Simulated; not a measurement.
# Short-range order in amorphous 75Al₂O₃–25Ga₂O₃ (mol %)

Amorphous 75Al₂O₃–25Ga₂O₃ (mol %) at 3.39 g/cm³. 80 atoms were held at 3000 K for 0.7 ps with the machine-learned potential MACE-MP-0b2 and cooled to 300 K within 2.7 ps, a quench that leaves the atoms little time to order. After that cell and atoms were relaxed with PBE, which took the density from 3.56 to 3.39 g/cm³. g(r) compares the number of pairs at each distance with that of a uniform spread of atoms, here smoothed by 0.09 Å.

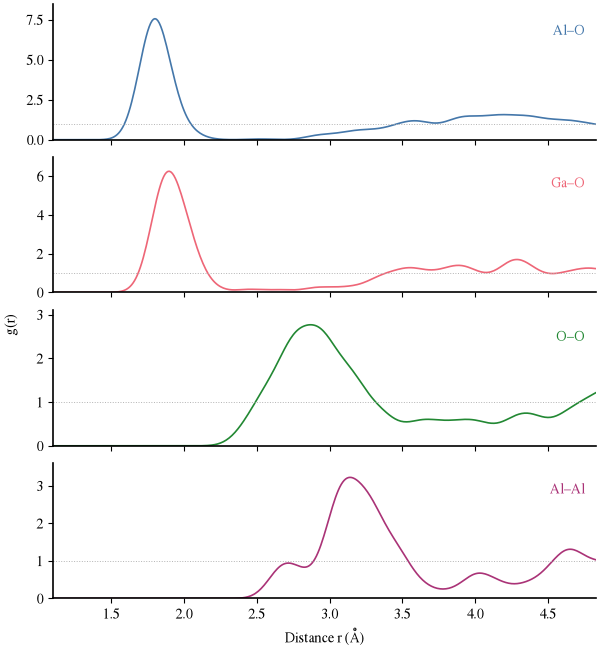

The Al–O bonds average 1.83 Å, with a spread of 0.08 Å. Any cutoff between 2.13 and 2.52 Å counts the same neighbours: 4.38 for each Al atom on average. The Ga–O bonds average 1.93 Å, with a spread of 0.09 Å. Any cutoff between 2.20 and 2.44 Å counts the same neighbours: 4.50 for each Ga atom on average. The curves end at 4.8 Å, half the width of the periodic box.

Values given without a source come from calculations.

Run time: 3.5 min on 4 threads of Arm Neoverse V1, shared host (cell relaxation, PBE, Al3GaO6, 80 atoms, k-mesh 1×1×1, cutoff 420 eV).
